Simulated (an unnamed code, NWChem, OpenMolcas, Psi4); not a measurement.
**Errors in the atomisation enthalpy at 298 K**

6 molecules with halogens; the atomisation enthalpy at 298 K in kJ/mol, computed less measured. Shapes, held fixed at every level: PBE0-D4/def2-TZVP. Thermal terms are harmonic and unscaled (PBE0-D4/def2-TZVP); the spin-orbit lowering of the free atoms is taken from their spectra. Programs: unnamed code, NWChem 7.3.0, OpenMolcas 26.06, Psi4 1.11. A level may come from different programs for different species; with the same settings they agree closely. Measured values: Active Thermochemical Tables, NIST-JANAF tables.

Levels: A = HF/STO-3G; B = PBE-D4/def2-TZVPP; C = BHLYP/def2-SVPD; D = r2SCAN0/def2-SVPD.

```
                          molecule  from tabulated heats     A    B     C    D
  AlClF2 (SMILES [F][Al]([F])[Cl])                  1609  -375   -1  -124  -61
   B(OH)F2 (difluorohydroxyborane)                  2280  -639  +66   -96  -32
      CH2BrCl (bromochloromethane)                  1431  -210  +46   -82  -22
CHBrClF (bromochlorofluoromethane)                  1479  -420  +80  -117  -34
          CHCl2F (SMILES FC(Cl)Cl)                  1541  -471  +83  -117  -34
           CHF3 (trifluoromethane)                  1869  -689  +88  -110  -39
```

(1) Sum up the errors.

Answers

(1) 
```json
{"level": "HF/STO-3G", "kind": "Hartree–Fock", "mean error": "-467.3", "mean absolute error": "467.3", "worst case": "CHF3"}
{"level": "PBE-D4/def2-TZVPP", "kind": "GGA", "mean error": "+60.3", "mean absolute error": "60.7", "worst case": "CHF3"}
{"level": "BHLYP/def2-SVPD", "kind": "global hybrid", "mean error": "-107.7", "mean absolute error": "107.7", "worst case": "AlClF2"}
{"level": "r2SCAN0/def2-SVPD", "kind": "global hybrid", "mean error": "-37.0", "mean absolute error": "37.0", "worst case": "AlClF2"}
```

On this set r2SCAN0/def2-SVPD has the smallest mean absolute error and HF/STO-3G the largest. HF/STO-3G is too low in 6 of 6; PBE-D4/def2-TZVPP is too high in 5 of 6; BHLYP/def2-SVPD is too low in 6 of 6; r2SCAN0/def2-SVPD is too low in 6 of 6. The heats of AlClF2 come from older tables and can be uncertain by 10 kJ/mol or more. The tabulated value of B(OH)F2 is in doubt (older tables, estimates, or at odds with other calculations) and kept here. Over the 5 molecules whose values aren't doubted the mean absolute errors are A 433.0; B 59.6; C 110.0; D 38.0. Hartree–Fock lacks correlation and underbinds. Rows in very small basis sets show the basis more than the method. Relativity is left out for Br. The set is small.

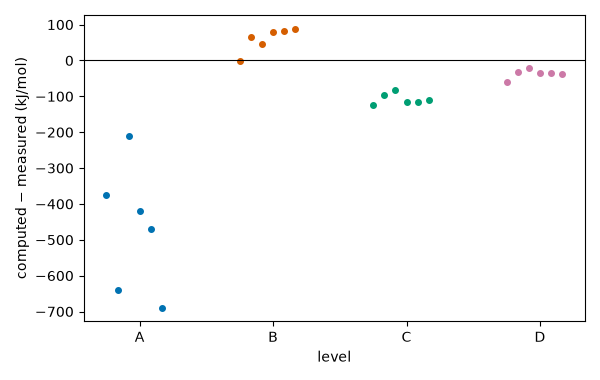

Errors of each level, one point a molecule.

Time and hardware: timed runs behind this, on various Arm Neoverse and Intel Xeon processors (where recorded). Of these: PBE-D4/def2-TZVPP single point in the unnamed code (6 runs, 4 to 5 atoms), 0.65 to 1.8 s each on 2 to 4 threads; PBE0-D4/def2-TZVP vibrational analysis in the unnamed code (6 runs, 4 to 5 atoms), 11 to 66 s each on 2 to 4 threads. The times give a sense of scale. Some hosts were shared, so the times are rough. The unnamed code was a development build.
